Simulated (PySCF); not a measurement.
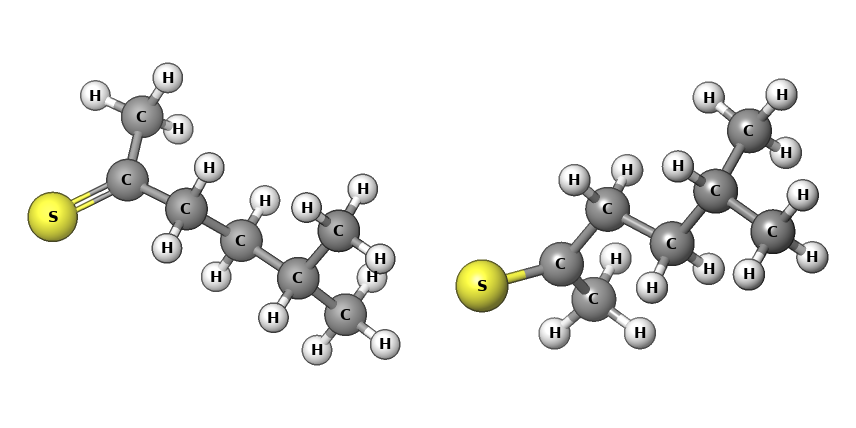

The same structure drawn twice, from different directions.

Description:

Formula C7H14S. Its SMILES string is `CC(=S)CCC(C)C`. It has no ring. The point group is C1. Coordination: 6 C tetrahedral; 1 C trigonal planar.

The parts below concern this one geometry. Atoms keep their numbers from picture to picture. The geometry was computed by an optimisation with PBE0-D3(BJ)/def2-SVP. No frequency run is at hand to confirm it as a minimum.

### Geometry

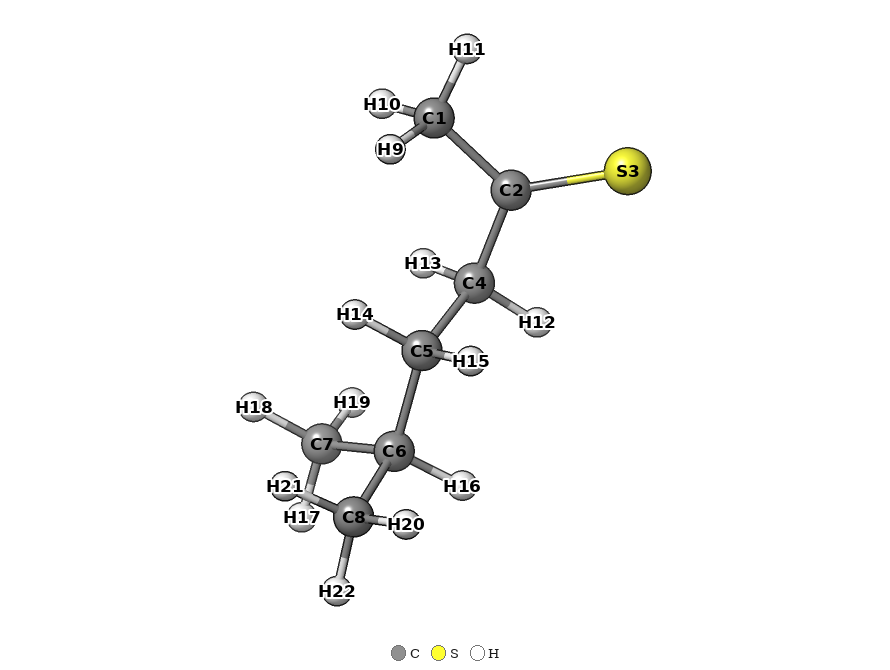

No frequency run is at hand to confirm it as a minimum.

Give the bond lengths. Leave out bonds to hydrogen.

| bond | length (Å) | order |
| --- | --- | --- |
| C1–C2 | 1.498 | single |
| C2–S3 | 1.628 | double |
| C2–C4 | 1.503 | single |
| C4–C5 | 1.533 | single |
| C5–C6 | 1.530 | single |
| C6–C7 | 1.525 | single |
| C6–C8 | 1.525 | single |

### NMR shielding

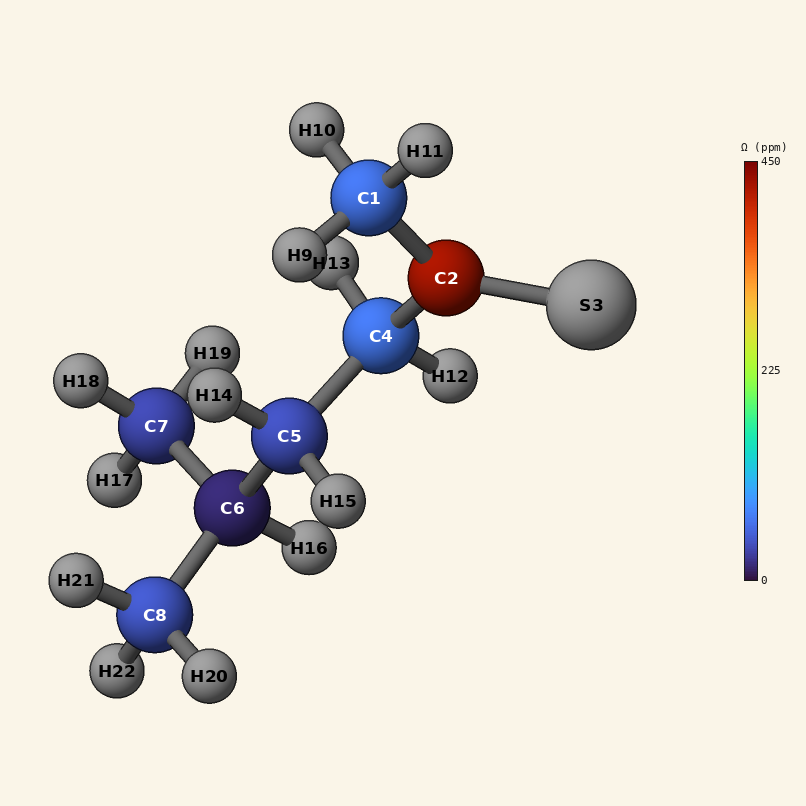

The C atoms are coloured by the span of their shielding tensor. No frequency run is at hand to confirm it as a minimum. Method: GIAO PBE0/pcSseg-1 NMR shielding, non-relativistic, IEF-PCM dimethylsulfoxide (PySCF 2.14.0). Principal shieldings σ11 ≤ σ22 ≤ σ33, span Ω = σ33 − σ11, skew κ = 3(σiso − σ22)/Ω.

Which C atom has the most anisotropic shielding?

Answer. C2, with a span of 421 ppm.

Give the shielding tensors of the C atoms.

| atom | σ11 | σ22 | σ33 | σiso | Ω | κ |
| --- | --- | --- | --- | --- | --- | --- |
| C1 | 114.7 | 127.1 | 181.0 | 140.9 | 66.2 | 0.63 |
| C2 | −274.1 | −190.4 | 146.9 | −105.9 | 421.0 | 0.60 |
| C4 | 95.0 | 114.6 | 162.7 | 124.1 | 67.6 | 0.42 |
| C5 | 122.8 | 137.5 | 163.9 | 141.4 | 41.1 | 0.28 |
| C6 | 144.3 | 152.6 | 161.6 | 152.8 | 17.4 | 0.04 |
| C7 | 148.7 | 156.6 | 185.1 | 163.4 | 36.3 | 0.57 |
| C8 | 139.9 | 151.3 | 187.0 | 159.4 | 47.1 | 0.52 |

Shieldings and span in ppm.

### Electronic properties

No frequency run is at hand to confirm it as a minimum. Level of theory: PBE0/pcSseg-1 in dimethylsulfoxide (IEF-PCM) (PySCF 2.14.0).

Computed properties:

- dipole moment: 4.40 D
- HOMO energy (Kohn–Sham orbital): −6.50 eV
- LUMO energy (Kohn–Sham orbital): −1.96 eV
- HOMO–LUMO gap: 4.54 eV

### Quadrupole coupling

No frequency run is at hand to confirm it as a minimum. Electric field gradients from the ground-state density, PBE0/pcSseg-1 in chloroform (IEF-PCM) (PySCF 2.14.0), non-relativistic apart from any core potentials.

Give the largest field-gradient component, the quadrupole coupling constant and the asymmetry for 33S at S3 (Q = −67.81 mb), 2H at H9 (Q = 2.86 mb), 2H at H10 (Q = 2.86 mb).

```csv
atom,V_zz (a.u.),e²qQ/h (MHz),η
S3,−2.792,44.5,0.14
H9,0.285,0.191,0.04
H10,0.285,0.192,0.04
```

### Charges

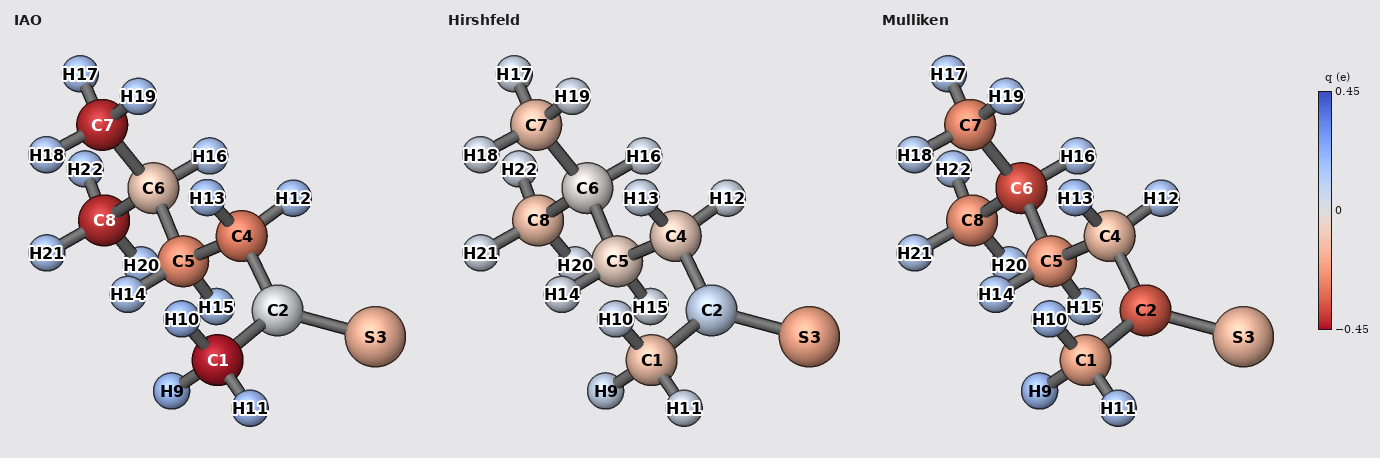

Atomic charges of one calculation by 3 schemes, on one colour scale. No frequency run is at hand to confirm it as a minimum. Level of theory: PBE0/pcSseg-1 in chloroform (IEF-PCM) (PySCF 2.14.0).

On which atom do the schemes disagree most?

Answer. On C2 (from −0.34 to 0.07 e).

List the charges (e), one line for each set of equivalent atoms.

```csv
atom,IAO,Hirshfeld,Mulliken
C1,−0.43,−0.12,−0.18
C2,0.01,0.07,−0.34
S3,−0.15,−0.18,−0.13
C4,−0.27,−0.07,−0.12
C5,−0.24,−0.06,−0.21
C6,−0.08,−0.01,−0.37
C7,−0.41,−0.12,−0.25
C8,−0.41,−0.11,−0.23
H9,0.17,0.06,0.16
H10,0.16,0.06,0.15
H11,0.16,0.04,0.14
H12,0.15,0.04,0.13
H13,0.15,0.05,0.15
H14,0.12,0.04,0.13
H15,0.13,0.04,0.13
H16,0.13,0.04,0.12
H17,0.14,0.04,0.12
H18,0.13,0.04,0.11
H19,0.13,0.04,0.13
H20,0.14,0.04,0.12
H21,0.13,0.04,0.11
H22,0.14,0.04,0.12
```

Mulliken values depend strongly on the basis set and can even reverse the polarity of a bond.

Wall-clock times with 22 atoms in the input: PBE0/pcSseg-1 NMR shielding (2 runs), 69 s to 1.7 min each; PBE0-D3(BJ)/def2-SVP geometry optimisation, 2.6 min. They ran on one thread (processor not recorded). Each time covers all that its run computed.
